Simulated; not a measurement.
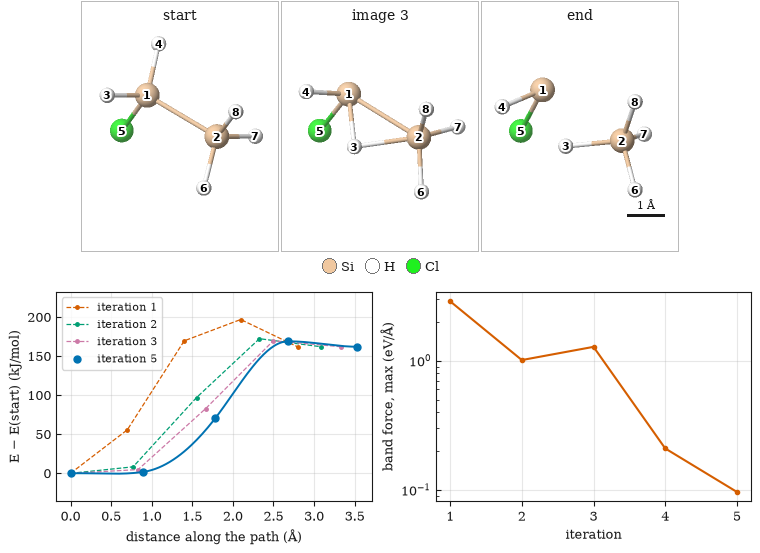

NEB run on Si2H5Cl. Images are numbered from 0 (start) to 4 (end). The plot follows the band through its iterations. A ball-and-stick model, seen from a free direction.

All numbers below come from RKS PBE-D4/def2-SVPD.

The input:
```yaml
crystal:
  periodic: [false, false, false]
  atoms:
    - {symbol: Si, position_ang: [-0.941191, -0.170588, -0.616033]}
    - {symbol: Si, position_ang: [0.938781, 0.072118, 0.752517]}
    - {symbol: H, position_ang: [-1.066620, -1.554340, -1.139822]}
    - {symbol: H, position_ang: [-2.192920, 0.187172, 0.098125]}
    - {symbol: Cl, position_ang: [-0.754220, 1.099402, -2.232517]}
    - {symbol: H, position_ang: [2.162902, -0.273749, -0.015465]}
    - {symbol: H, position_ang: [1.032063, 1.476753, 1.228123]}
    - {symbol: H, position_ang: [0.821203, -0.836766, 1.924973]}
basis:
  gaussian: {orbitals: def2-SVPD}
hamiltonian: {xc: pbe, dispersion: d4}
neb:
  images: 3
  climbing: true
  max_iterations: 40
  initial_path: idpp
  f_tol: 0.1
  final_atoms:
    - {symbol: Si, position_ang: [-1.532001, 0.565216, -0.177811]}
    - {symbol: Si, position_ang: [0.974699, -0.182359, 0.626525]}
    - {symbol: H, position_ang: [-0.107925, -0.637445, -0.379719]}
    - {symbol: H, position_ang: [-2.131223, -0.757268, -0.631248]}
    - {symbol: Cl, position_ang: [-1.189122, 1.382039, -2.085511]}
    - {symbol: H, position_ang: [2.070825, -1.109106, 0.228890]}
    - {symbol: H, position_ang: [1.393894, 1.218188, 0.417320]}
    - {symbol: H, position_ang: [0.520854, -0.479265, 2.001455]}
```

Launched with:
```bash
dft run in.yaml --threads 2 --pin off --events-out ev --progress --plain --max-ram 4352MiB
```

Q: Did the band converge, and can the barrier be trusted?

A: The run is converged, with reservations. The band converged in 5 iterations. The largest component of the band force went from 2.9 to 0.096 eV/Å. The climbing image converged on the top of the path. The largest force component is 0.59 eV/Å at the start and 0.73 eV/Å at the end; unless such forces sit on atoms held in place, that end is no minimum, and the barrier measured from it can be far off. The first iteration put the highest image at 197.0 kJ/mol. The highest point, image 3, lies 169.0 kJ/mol above the start and 6.9 kJ/mol above the end; the end is at +162.1 kJ/mol relative to the start.

Cost: 72 s on 2 threads of Intel Xeon Platinum 8488C, with other jobs on the host.
